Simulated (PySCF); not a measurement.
Geometry relaxation, with input and output: C6H18Si2

System: C6H18Si2 (hexamethyldisilane), SMILES C[Si](C)(C)[Si](C)(C)C.
Method: PBE0-D3(BJ)/def2-SVP geometry optimisation, gas phase (PySCF 2.14.0).

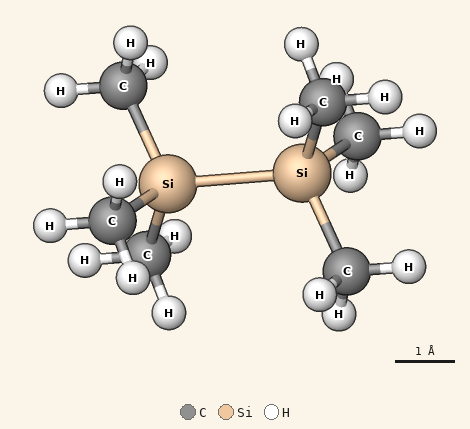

Figure 1. The input geometry (ball-and-stick view, seen at a tilt).

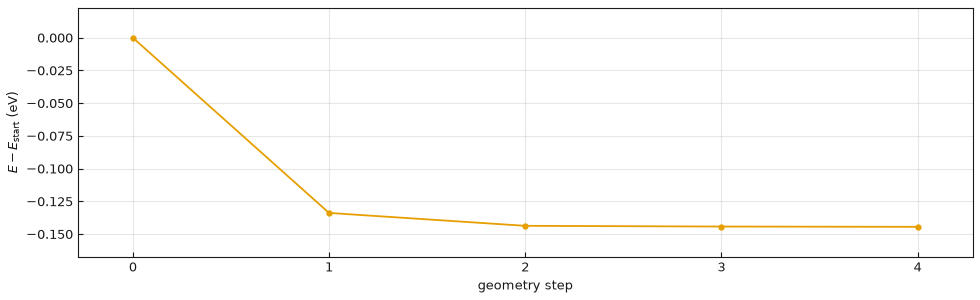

Figure 2. Progress of the relaxation, step by step (steps are counted from 0).

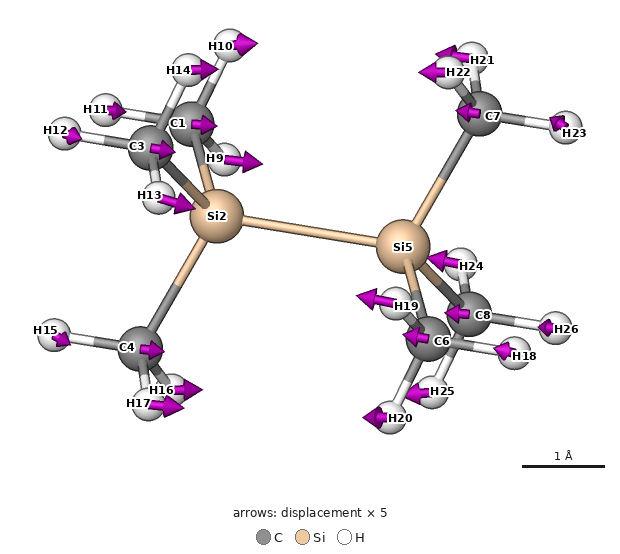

Figure 3. The starting structure with the displacements as pink arrows, magnified 5 times (ball-and-stick view, seen at a tilt). The two geometries are laid on each other by the best rigid fit. Over 4 geometry steps the energy falls by 0.144 eV. The largest force component goes from 0.96 to 0.019 eV/Å. The largest moves after the best rigid fit, 0.10 Å, are those of H9 and H19. Largest moves by element: H 0.10 Å, C 0.07 Å. Si stays in place. Distances before and after: C1–Si2 1.914 → 1.891 Å, C1–H10 1.086 → 1.101 Å. Among the angles that change: C6–Si5–C7 107.2° → 109.2°. (Atoms are counted from 1 in the order of the input.)

These pictures come from the run below.

**The input**
```
{"job": {"xc": "PBE0", "basis": "def2-SVP", "d3": "d3bj", "grid": 1, "kind": "geom"}, "charge": 0, "multiplicity": 1}
C     -1.855028    -0.743410    -1.642959
Si    -1.160375    -0.184197     0.050965
C     -2.112657     1.397692     0.557905
C     -1.603764    -1.547416     1.320109
Si     1.157128     0.188409    -0.046945
C      1.853797     0.743266     1.647997
C      1.600709     1.553107    -1.314732
C      2.107391    -1.392435    -0.561314
H     -1.383690    -1.663528    -1.974916
H     -1.678330     0.007325    -2.407270
H     -2.925905    -0.921798    -1.602258
H     -3.184924     1.227503     0.599253
H     -1.800369     1.749245     1.536714
H     -1.937778     2.203536    -0.148646
H     -2.675119    -1.721664     1.366834
H     -1.131151    -2.491005     1.064265
H     -1.273516    -1.278253     2.318869
H      2.925483     0.917165     1.607016
H      1.386620     1.665163     1.981244
H      1.674273    -0.007443     2.411809
H      1.273704     1.281961    -2.314131
H      1.124175     2.495180    -1.060366
H      2.671707     1.730776    -1.359028
H      1.788286    -1.742445    -1.538482
H      1.937922    -2.199679     0.144943
H      3.179319    -1.221825    -0.610327
```

The first line tells a small driver script what to run in PySCF; the rest is the geometry in Å.

Run as:
```bash
OMP_NUM_THREADS=1 python <driver script> task.json out
```

**Log**
```
step   0  E = -817.65184030  max force = 0.018654
step   1  E = -817.65675678  max force = 0.007072
step   2  E = -817.65711874  max force = 0.000962
step   3  E = -817.65713900  max force = 0.000136
step   4  E = -817.65714701  max force = 0.000373
optimisation converged
```

**Trajectory as extended XYZ (Å, eV, eV/Å), 5 frames, from step=0 to step=4**
```
26
Properties=species:S:1:pos:R:3:forces:R:3 step=0 energy=-22249.43986
C    -1.8550   -0.7434   -1.6430    0.5011   0.2494   0.6281
Si   -1.1604   -0.1842    0.0510   -0.9543  -0.1599   0.0358
C    -2.1127    1.3977    0.5579    0.5947  -0.5584  -0.2027
C    -1.6038   -1.5474    1.3201    0.3971   0.5568  -0.4859
Si    1.1571    0.1884   -0.0469    0.9592   0.1610  -0.0385
C     1.8538    0.7433    1.6480   -0.4995  -0.2482  -0.6304
C     1.6007    1.5531   -1.3147   -0.4002  -0.5559   0.4878
C     2.1074   -1.3924   -0.5613   -0.5921   0.5566   0.2103
H    -1.3837   -1.6635   -1.9749    0.2685  -0.4793  -0.1529
H    -1.6783    0.0073   -2.4073    0.1145   0.4087  -0.3789
H    -2.9259   -0.9218   -1.6023   -0.5306  -0.0507   0.1632
H    -3.1849    1.2275    0.5992   -0.5076  -0.2258  -0.0186
H    -1.8004    1.7492    1.5367    0.1915   0.1597   0.5088
H    -1.9378    2.2035   -0.1487    0.1159   0.4027  -0.3817
H    -2.6751   -1.7217    1.3668   -0.5510   0.0169  -0.0786
H    -1.1312   -2.4910    1.0643    0.2667  -0.4737  -0.1575
H    -1.2735   -1.2783    2.3189    0.1911   0.1677   0.5089
H     2.9255    0.9172    1.6070    0.5282   0.0486  -0.1622
H     1.3866    1.6652    1.9812   -0.2665   0.4766   0.1500
H     1.6743   -0.0074    2.4118   -0.1155  -0.4071   0.3751
H     1.2737    1.2820   -2.3141   -0.1890  -0.1658  -0.5063
H     1.1242    2.4952   -1.0604   -0.2662   0.4729   0.1537
H     2.6717    1.7308   -1.3590    0.5467  -0.0168   0.0815
H     1.7883   -1.7425   -1.5385   -0.1949  -0.1592  -0.5083
H     1.9379   -2.1997    0.1449   -0.1135  -0.4033   0.3821
H     3.1793   -1.2218   -0.6103    0.5055   0.2268   0.0170
26
Properties=species:S:1:pos:R:3:forces:R:3 step=1 energy=-22249.57364
C    -1.7526   -0.7338   -1.6777   -0.1692  -0.0296   0.0093
Si   -1.1647   -0.1820    0.0328    0.3633   0.0703  -0.0177
C    -2.0331    1.4261    0.5185   -0.1689  -0.0201   0.0131
C    -1.5476   -1.5248    1.3075   -0.1566  -0.0419   0.0101
Si    1.1620    0.1851   -0.0306   -0.3636  -0.0691   0.0258
C     1.7510    0.7358    1.6798    0.1680   0.0294  -0.0077
C     1.5426    1.5297   -1.3041    0.1589   0.0376  -0.0132
C     2.0306   -1.4224   -0.5174    0.1679   0.0222  -0.0214
H    -1.2575   -1.6639   -2.0008    0.0090   0.0183   0.0478
H    -1.5559    0.0335   -2.4440    0.0133   0.0093   0.0510
H    -2.8405   -0.9217   -1.6645    0.0334  -0.0038  -0.0430
H    -3.1257    1.2730    0.5626    0.0268   0.0425   0.0076
H    -1.7060    1.7811    1.5094    0.0149  -0.0439  -0.0202
H    -1.8381    2.2326   -0.2068    0.0209  -0.0482  -0.0107
H    -2.6351   -1.7066    1.3623    0.0372  -0.0180   0.0207
H    -1.0623   -2.4800    1.0481    0.0007   0.0396  -0.0263
H    -1.2055   -1.2398    2.3157    0.0026   0.0347  -0.0403
H     2.8395    0.9207    1.6667   -0.0332   0.0042   0.0425
H     1.2586    1.6674    2.0029   -0.0097  -0.0185  -0.0482
H     1.5523   -0.0309    2.4462   -0.0130  -0.0091  -0.0511
H     1.2030    1.2435   -2.3129   -0.0022  -0.0332   0.0398
H     1.0540    2.4833   -1.0455   -0.0007  -0.0405   0.0276
H     2.6297    1.7147   -1.3572   -0.0376   0.0181  -0.0214
H     1.6994   -1.7782   -1.5068   -0.0129   0.0418   0.0202
H     1.8395   -2.2290    0.2089   -0.0224   0.0498   0.0122
H     3.1227   -1.2683   -0.5665   -0.0267  -0.0422  -0.0065
26
Properties=species:S:1:pos:R:3:forces:R:3 step=2 energy=-22249.58349
C    -1.7734   -0.7365   -1.6659   -0.0036  -0.0110  -0.0495
Si   -1.1615   -0.1779    0.0333   -0.0423  -0.0094  -0.0041
C    -2.0524    1.4199    0.5112   -0.0081   0.0465   0.0164
C    -1.5738   -1.5150    1.3050    0.0073  -0.0355   0.0363
Si    1.1585    0.1814   -0.0304    0.0423   0.0088   0.0012
C     1.7710    0.7401    1.6686    0.0049   0.0101   0.0493
C     1.5700    1.5181   -1.3027   -0.0085   0.0378  -0.0343
C     2.0492   -1.4161   -0.5095    0.0075  -0.0474  -0.0149
H    -1.2776   -1.6682   -1.9844   -0.0079   0.0234   0.0126
H    -1.5740    0.0300   -2.4328    0.0006  -0.0185   0.0211
H    -2.8606   -0.9226   -1.6517    0.0196   0.0064   0.0053
H    -3.1439    1.2658    0.5518    0.0219  -0.0044  -0.0040
H    -1.7264    1.7757    1.5024   -0.0055  -0.0091  -0.0250
H    -1.8531    2.2233   -0.2170    0.0015  -0.0234   0.0155
H    -2.6614   -1.6925    1.3550    0.0197   0.0107  -0.0088
H    -1.0889   -2.4710    1.0478   -0.0092   0.0242   0.0062
H    -1.2335   -1.2261    2.3130   -0.0070  -0.0034  -0.0257
H     2.8586    0.9240    1.6544   -0.0196  -0.0060  -0.0050
H     1.2771    1.6730    1.9865    0.0073  -0.0237  -0.0131
H     1.5701   -0.0256    2.4358   -0.0004   0.0187  -0.0210
H     1.2317    1.2276   -2.3109    0.0065   0.0030   0.0257
H     1.0827    2.4733   -1.0470    0.0100  -0.0237  -0.0069
H     2.6573    1.6978   -1.3514   -0.0194  -0.0111   0.0088
H     1.7201   -1.7728   -1.4994    0.0059   0.0090   0.0245
H     1.8530   -2.2191    0.2198   -0.0016   0.0234  -0.0155
H     3.1404   -1.2612   -0.5541   -0.0218   0.0045   0.0048
26
Properties=species:S:1:pos:R:3:forces:R:3 step=3 energy=-22249.58404
C    -1.7638   -0.7363   -1.6772   -0.0008  -0.0003   0.0049
Si   -1.1630   -0.1751    0.0257   -0.0058   0.0066  -0.0040
C    -2.0484    1.4295    0.4932   -0.0002  -0.0052   0.0044
C    -1.5846   -1.5065    1.3011    0.0059  -0.0011  -0.0031
Si    1.1600    0.1785   -0.0237    0.0058  -0.0062   0.0062
C     1.7607    0.7404    1.6790    0.0006   0.0000  -0.0047
C     1.5812    1.5096   -1.2994   -0.0057  -0.0001   0.0021
C     2.0455   -1.4263   -0.4903   -0.0001   0.0061  -0.0070
H    -1.2659   -1.6678   -1.9898    0.0019  -0.0020   0.0015
H    -1.5587    0.0290   -2.4423    0.0043   0.0009  -0.0010
H    -2.8505   -0.9216   -1.6688   -0.0031   0.0007  -0.0022
H    -3.1399    1.2793    0.5305   -0.0033   0.0011  -0.0015
H    -1.7238    1.7869    1.4833   -0.0001   0.0024   0.0016
H    -1.8424    2.2273   -0.2377    0.0047  -0.0006  -0.0033
H    -2.6722   -1.6798    1.3472   -0.0024   0.0021  -0.0032
H    -1.1011   -2.4634    1.0484    0.0005  -0.0027   0.0027
H    -1.2467   -1.2140    2.3079   -0.0003   0.0023   0.0017
H     2.8476    0.9242    1.6708    0.0033  -0.0004   0.0022
H     1.2639    1.6728    1.9907   -0.0022   0.0020  -0.0016
H     1.5542   -0.0241    2.4447   -0.0041  -0.0010   0.0013
H     1.2450    1.2159   -2.3064    0.0004  -0.0019  -0.0017
H     1.0959    2.4660   -1.0481   -0.0004   0.0027  -0.0024
H     2.6686    1.6846   -1.3442    0.0023  -0.0023   0.0032
H     1.7188   -1.7853   -1.4792    0.0008  -0.0031  -0.0017
H     1.8417   -2.2232    0.2421   -0.0053   0.0011   0.0037
H     3.1368   -1.2754   -0.5304    0.0033  -0.0012   0.0019
26
Properties=species:S:1:pos:R:3:forces:R:3 step=4 energy=-22249.58426
C    -1.7504   -0.7368   -1.6893   -0.0026   0.0065   0.0191
Si   -1.1645   -0.1682    0.0164    0.0112   0.0019  -0.0052
C    -2.0447    1.4442    0.4662    0.0051  -0.0191   0.0009
C    -1.6024   -1.4900    1.2961    0.0036   0.0105  -0.0127
Si    1.1614    0.1717   -0.0142   -0.0111  -0.0021   0.0042
C     1.7470    0.7421    1.6910    0.0028  -0.0067  -0.0192
C     1.5993    1.4921   -1.2953   -0.0038  -0.0096   0.0134
C     2.0417   -1.4411   -0.4625   -0.0051   0.0189   0.0000
H    -1.2503   -1.6699   -1.9926    0.0035  -0.0094  -0.0013
H    -1.5368    0.0252   -2.4551    0.0037   0.0046  -0.0086
H    -2.8372   -0.9207   -1.6900   -0.0088  -0.0009  -0.0060
H    -3.1370    1.3002    0.4967   -0.0086   0.0032  -0.0012
H    -1.7245    1.8062    1.4558   -0.0006   0.0063   0.0083
H    -1.8283    2.2351   -0.2688    0.0038   0.0058  -0.0069
H    -2.6911   -1.6572    1.3352   -0.0075  -0.0015  -0.0004
H    -1.1217   -2.4503    1.0520    0.0022  -0.0104   0.0020
H    -1.2697   -1.1930    2.3030   -0.0003   0.0025   0.0098
H     2.8339    0.9252    1.6918    0.0086   0.0010   0.0060
H     1.2473    1.6758    1.9930   -0.0035   0.0092   0.0011
H     1.5326   -0.0189    2.4576   -0.0036  -0.0044   0.0086
H     1.2677    1.1935   -2.3022    0.0001  -0.0028  -0.0097
H     1.1176    2.4523   -1.0529   -0.0020   0.0107  -0.0023
H     2.6879    1.6602   -1.3337    0.0075   0.0014   0.0004
H     1.7205   -1.8049   -1.4511    0.0006  -0.0061  -0.0084
H     1.8267   -2.2309    0.2742   -0.0038  -0.0059   0.0067
H     3.1340   -1.2965   -0.4946    0.0086  -0.0033   0.0014
```

**Summary**

```csv
quantity,value
outcome,converged
total energy,−817.657147 hartree
dipole moment,0.00 D
point group,D3d
hardware,"1 CPU thread, shared host"
wall time,2.3 min
peak memory,1 GiB
```

Hardware used: one thread of Arm Neoverse V1. The machine was shared with other jobs.
